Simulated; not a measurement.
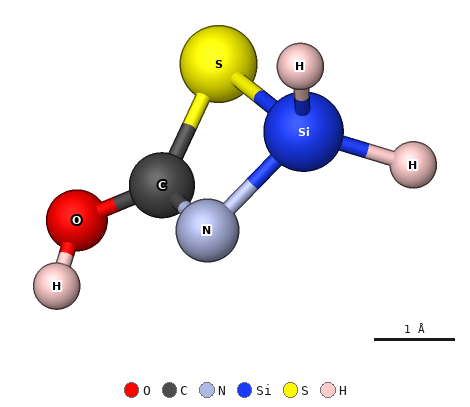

**Figure 1.** The structure as given in the input (ball-and-stick view, seen at a tilt).

# Run report: CH3NOSSi, single-point calculation

System: CH3NOSSi, SMILES OC1=N[SiH2]S1.
Method: RKS wB97X/def2-SVP.

The geometry comes from this level: PBE0-D4/def2-TZVP.

**Input**
```yaml
crystal:
  periodic: [true, true, true]
  atoms:
    - {symbol: O, position_ang: [0.388378, 2.039385, 0.687855]}
    - {symbol: C, position_ang: [0.161616, 0.824736, 0.211475]}
    - {symbol: N, position_ang: [0.017114, -0.241313, 0.906749]}
    - {symbol: Si, position_ang: [-0.217953, -1.229295, -0.511606]}
    - {symbol: S, position_ang: [0.045759, 0.651982, -1.561148]}
    - {symbol: H, position_ang: [0.421606, 1.955501, 1.652744]}
    - {symbol: H, position_ang: [0.839159, -2.230334, -0.779744]}
    - {symbol: H, position_ang: [-1.563578, -1.827761, -0.661925]}
basis:
  gaussian: {orbitals: def2-SVP}
hamiltonian: {xc: {name: wB97X}}
accuracy: high
```

Launched with:
```bash
dft run in.yaml --threads 2 --pin off --events-out ev --progress --plain --max-ram 4352MiB
```

**What the program printed**
```
Error: YAML parse error: error: line 2 column 3: crystal: missing field `lattice` (a structure is typed as `lattice` and `atoms`, a molecule's as `atoms` in Å alone, or read from a run's directory, `checkpoint`)
 --> <input>:2:3
  |
1 | crystal:
2 |   periodic: [true, true, true]
  |   ^ crystal: missing field `lattice` (a structure is typed as `lattice` and `atoms`, a molecule's as `atoms` in Å alone, or read from a run's directory, `checkpoint`)
3 |   atoms:
4 |     - {symbol: O, position_ang: [0.388378, 2.039385, 0.687855]}
  |
```

**What the run reported**

```csv
quantity,value
outcome,refused by the program
hardware,"2 threads of Arm Neoverse V2, 23 GiB of memory available, shared host"
```

This input holds a deliberate fault: periodic. The program refused the input: “YAML parse error: error: line 2 column 3: crystal: missing field `lattice` (a structure is typed as `lattice` and `atoms`, a molecule's as `atoms` in Å alone, or read from a run's directory, `checkpoint`) --> <input>:2:3 | 1 | crystal: 2 | periodic: [true, true, true] | ^ crystal: missing field `lattice` (a structure …”

The run behind this (8 atoms in its input) lasted 0.05 s of wall time on 2 threads of Arm Neoverse V2. The machine was shared with other jobs. The program was a development build.
